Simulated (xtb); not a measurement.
C$_{3}$H$_{10}$AsGa: frequency calculation (part 1 of 2)

System: C$_{3}$H$_{10}$AsGa.
Method: GFN1-xTB (xtb 6.7.1 later snapshot).

The geometry was optimised with GFN1-xTB.

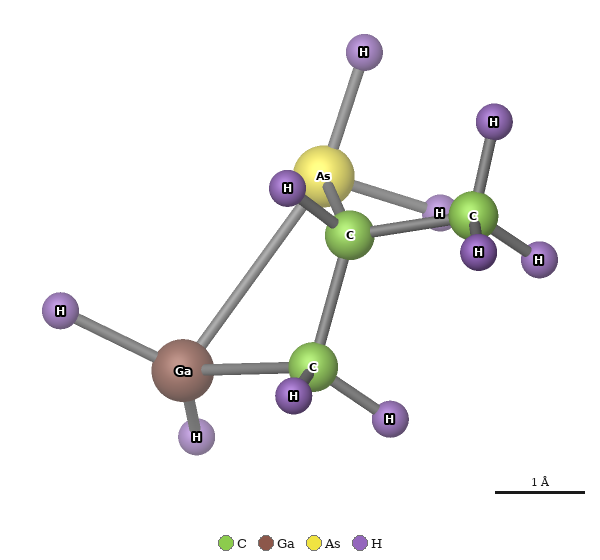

**Figure 1.** The structure (ball-and-stick view, seen at a tilt). Sticks mark near contacts. Bond lengths as drawn: As–C 1.97 Å, As–Ga 2.74 Å, As–H 1.48 to 1.49 Å, C–C 1.52 to 1.55 Å, C–Ga 2.04 Å, C–H 1.09 to 1.10 Å and Ga–H 1.56 Å.

## Input (mol.coord)
```
$coord
      1.614204055655     -2.989905777122     -1.030845600983  c
      0.963798118082     -0.217488579683     -0.604863537970  c
      0.745610339732      0.486925730532      2.225322587098  c
     -1.418541812712      3.678465285152      2.168404036224  ga
     -2.216535360619      0.946771685699     -2.163717515435  as
      1.829198196854     -3.388978140120     -3.042648033260  h
      0.137383089260     -4.211405846818     -0.272366226342  h
      3.387938790752     -3.440851122241     -0.079217319144  h
      2.492643244688      0.916932910191     -1.428084929641  h
     -0.223611292327     -1.068337767296      3.206052651256  h
      2.651399136417      0.556335371090      3.042288985296  h
     -0.361126662416      6.207655833089      1.059493849033  h
     -4.140295452749      3.781039619196      3.319549602301  h
     -3.699157786216     -1.363777549620     -1.592037568213  h
     -1.762906604402      0.106656142474     -4.807330980219  h
$end
```

## File xcontrol
```
$chrg 0
$spin 0
$hess
   sccacc=3
$end
```

Hardware: 1 thread of Arm Neoverse V1, 24 GiB of memory available, shared host.

Run as:
```bash
xtb mol.coord --gfn 1 -I xcontrol --hess | tee mol.out
```

## Output
```
* xtb version 6.7.1
   ID    Z sym.   atoms
    1    6 c      1-3
    2   31 ga     4
    3   33 as     5
    4    1 h      6-15

           -------------------------------------------------
          |                Calculation Setup                |
           -------------------------------------------------

          program call               : xtb mol.coord --gfn 1 -I xcontrol --hess
          coordinate file            : mol.coord
          omp threads                :                     1

           -------------------------------------------------
          |                 G F N 1 - x T B                 |
           -------------------------------------------------

      * Hamiltonian:
        H0-scaling (s, p, d)           1.850000    2.250000    2.000000
        zeta-weighting                 0.000000
      * Dispersion:
        s8                             2.400000
        a1                             0.630000
        a2                             5.000000
        s9                             0.000000
      * Repulsion:
        kExp                           1.500000
        rExp                           1.000000
      * Coulomb:
        alpha                          2.000000
        third order                    atomic
        anisotropic                    false
      * Halogen bond correction:
        rad-scale                      1.300000
        damping                        0.440000

          ...................................................
          :                      SETUP                      :
          :.................................................:
          :  # basis functions                  52          :
          :  # atomic orbitals                  50          :
          :  # shells                           32          :
          :  # electrons                        30          :
          :  # halogen bonds                     0          :
          :  max. iterations                   250          :
          :  Hamiltonian                  GFN1-xTB          :
          :  restarted?                      false          :
          :  GBSA solvation                  false          :
          :  PC potential                    false          :
          :  electronic temp.          300.0000000     K    :
          :  accuracy                    1.0000000          :
          :  -> integral cutoff          0.2500000E+02      :
          :  -> integral neglect         0.1000000E-07      :
          :  -> SCF convergence          0.1000000E-05 Eh   :
          :  -> wf. convergence          0.2000000E-04 e    :
          :  Broyden damping             0.4000000          :
          :  net charge                          0          :
          :  unpaired electrons                  0          :
          ...................................................

 iter      E             dE          RMSdq      gap      omega  full diag
   1    -15.4214991 -0.154215E+02  0.680E+00    5.14       0.0  T
   2    -15.3477642  0.737349E-01  0.449E+00    3.66       1.0  T
   3    -14.7104418  0.637322E+00  0.467E+00    5.07       1.0  T
   4    -15.5287011 -0.818259E+00  0.766E-01    5.10       1.0  T
   5    -15.5521255 -0.234244E-01  0.146E-01    4.73       1.0  T
   6    -15.5525293 -0.403802E-03  0.441E-02    4.79       1.0  T
   7    -15.5525474 -0.181209E-04  0.192E-02    4.77       1.3  T
   8    -15.5525537 -0.630246E-05  0.674E-03    4.78       3.8  T
   9    -15.5525555 -0.178748E-05  0.829E-04    4.78      31.1  T
  10    -15.5525555 -0.210981E-07  0.159E-04    4.78     162.8  T
  11    -15.5525555 -0.919890E-09  0.758E-05    4.78     340.5  T

   *** convergence criteria satisfied after 11 iterations ***

         #    Occupation            Energy/Eh            Energy/eV
      -------------------------------------------------------------
         1        2.0000           -0.7512001             -20.4412
       ...           ...                  ...                  ...
         9        2.0000           -0.5027224             -13.6798
        10        2.0000           -0.4963382             -13.5061
        11        2.0000           -0.4669142             -12.7054
        12        2.0000           -0.4597965             -12.5117
        13        2.0000           -0.4402226             -11.9791
        14        2.0000           -0.4341019             -11.8125
        15        2.0000           -0.4031161             -10.9693 (HOMO)
        16                         -0.2275158              -6.1910 (LUMO)
        17                         -0.2123226              -5.7776
        18                         -0.1615742              -4.3967
        19                         -0.1347974              -3.6680
        20                         -0.1323067              -3.6002
       ...                                ...                  ...
        50                          1.4420968              39.2415
      -------------------------------------------------------------
                  HL-Gap            0.1756003 Eh            4.7783 eV
             Fermi-level           -0.3153159 Eh           -8.5802 eV

 SCC (total)                   0 d,  0 h,  0 min,  0.015 sec
 SCC setup                      ...        0 min,  0.000 sec (  0.670%)
 Dispersion                     ...        0 min,  0.000 sec (  0.424%)
 classical contributions        ...        0 min,  0.000 sec (  0.090%)
 integral evaluation            ...        0 min,  0.003 sec ( 21.869%)
 iterations                     ...        0 min,  0.005 sec ( 33.187%)
 molecular gradient             ...        0 min,  0.006 sec ( 42.398%)
 printout                       ...        0 min,  0.000 sec (  1.255%)

         :::::::::::::::::::::::::::::::::::::::::::::::::::::
         ::                     SUMMARY                     ::
         :::::::::::::::::::::::::::::::::::::::::::::::::::::
         :: total energy             -15.404645637438 Eh    ::
         :: gradient norm              0.000088728263 Eh/a0 ::
         :: HOMO-LUMO gap              4.778327471348 eV    ::
         ::.................................................::
         :: SCC energy               -15.552555498813 Eh    ::
         :: -> electrostatic           0.009957157621 Eh    ::
         :: repulsion energy           0.154168033379 Eh    ::
         :: dispersion energy         -0.006258172004 Eh    ::
         :: halogen bond corr.         0.000000000000 Eh    ::
         :: add. restraining           0.000000000000 Eh    ::
         :: total charge               0.000000000000 e     ::
         :::::::::::::::::::::::::::::::::::::::::::::::::::::

           -------------------------------------------------
          |                Numerical Hessian                |
           -------------------------------------------------
step length          :   0.00500
SCC accuracy         :   3.00000
Hessian scale factor :   1.00000
frozen atoms in %    :   0.00000    0
RMS gradient         :   0.00009
estimated CPU  time      0.02 min

writing file <hessian>, containing the non-mass-weighted Hessian matrix in atomic units (Eₕ/Bohr²).

 projected vibrational frequencies (cm⁻¹)
eigval :       -0.00    -0.00     0.00     0.00     0.00     0.00
eigval :       82.93   120.90   164.20   210.39   216.67   260.55
eigval :      337.30   362.95   380.43   507.73   524.27   591.05
eigval :      650.98   699.52   745.50   759.31   907.43   978.69
eigval :     1029.85  1036.40  1079.30  1112.30  1179.28  1239.11
eigval :     1293.70  1386.79  1446.41  1470.38  1473.01  1849.00
eigval :     1855.56  2047.66  2093.69  2923.16  2943.36  2950.54
eigval :     3013.77  3052.78  3056.80
           -------------------------------------------------
          |                Property Printout                |
           -------------------------------------------------

    * Orbital Energies and Occupations

         #    Occupation            Energy/Eh            Energy/eV
      -------------------------------------------------------------
         1        2.0000           -0.7512019             -20.4412
       ...           ...                  ...                  ...
         3        2.0000           -0.6142389             -16.7143
         4        2.0000           -0.5834513             -15.8765
         5        2.0000           -0.5506294             -14.9834
         6        2.0000           -0.5414135             -14.7326
         7        2.0000           -0.5231919             -14.2368
         8        2.0000           -0.5072643             -13.8034
         9        2.0000           -0.5027231             -13.6798
        10        2.0000           -0.4963383             -13.5061
        11        2.0000           -0.4669140             -12.7054
        12        2.0000           -0.4597970             -12.5117
        13        2.0000           -0.4402227             -11.9791
        14        2.0000           -0.4341025             -11.8125
        15        2.0000           -0.4031161             -10.9693 (HOMO)
        16                         -0.2275170              -6.1911 (LUMO)
        17                         -0.2123240              -5.7776
        18                         -0.1615742              -4.3967
        19                         -0.1347980              -3.6680
        20                         -0.1323072              -3.6003
        21                         -0.1226115              -3.3364
        22                         -0.1074913              -2.9250
        23                         -0.0997908              -2.7154
        24                         -0.0923849              -2.5139
        25                         -0.0715635              -1.9473
        26                         -0.0663213              -1.8047
       ...                                ...                  ...
        50                          1.4420956              39.2414
      -------------------------------------------------------------
                  HL-Gap            0.1755991 Eh            4.7783 eV
             Fermi-level           -0.3153165 Eh           -8.5802 eV

  Mulliken/CM5 charges         n(s)   n(p)   n(d)
     1     -0.08628 -0.23443   1.018  3.068  0.000
     2     -0.03280 -0.08979   1.076  2.957  0.000
     3     -0.19483 -0.28734   1.052  3.143  0.000
     4      0.27935  0.15602   1.273  1.309  0.138
     5      0.11135 -0.03711   1.786  3.030  0.073
     6      0.02150  0.07358   0.979  0.000  0.000
     7      0.02335  0.07608   0.977  0.000  0.000
     8      0.03263  0.08457   0.967  0.000  0.000
     9      0.02380  0.08374   0.976  0.000  0.000
    10      0.02753  0.08320   0.972  0.000  0.000
    11      0.03118  0.08501   0.969  0.000  0.000
    12     -0.13482 -0.07912   1.135  0.000  0.000
    13     -0.13227 -0.07666   1.132  0.000  0.000
    14      0.01418  0.08085   0.986  0.000  0.000
    15      0.01611  0.08138   0.984  0.000  0.000

Wiberg/Mayer (AO) data.
largest (>0.10) Wiberg bond orders for each atom

 ---------------------------------------------------------------------------
     #   Z sym  total        # sym  WBO       # sym  WBO       # sym  WBO
```
